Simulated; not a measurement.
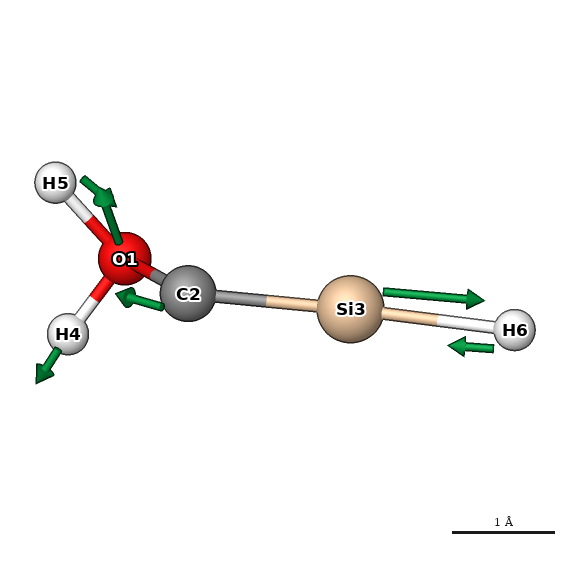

Arrows show the forces on the atoms, 0.2 Å of arrow for 1 eV/Å; forces under a tenth of the largest aren't drawn. The species has charge +1 and is a spin singlet. Level of theory: HSE06 (plane-wave form)-D4/def2-TZVPP.

> On which atom is the force largest, and how large is it?

On Si3: 5.08 eV/Å.

List the force components in the frame of the picture (x right, y up, z towards the viewer), in eV/Å.

| atom | Fx | Fy | Fz |
| --- | --- | --- | --- |
| O1 | −0.98 | 2.75 | 2.81 |
| C2 | −2.35 | 0.68 | −1.67 |
| Si3 | 5.06 | −0.45 | 0.25 |
| H4 | −1.11 | −1.74 | −0.70 |
| H5 | 1.72 | −1.42 | −0.65 |
| H6 | −2.33 | 0.18 | −0.04 |

Cost: the run behind this (6 atoms in its input) took 1 s of wall time on 4 threads (processor not recorded). The program was a development build.
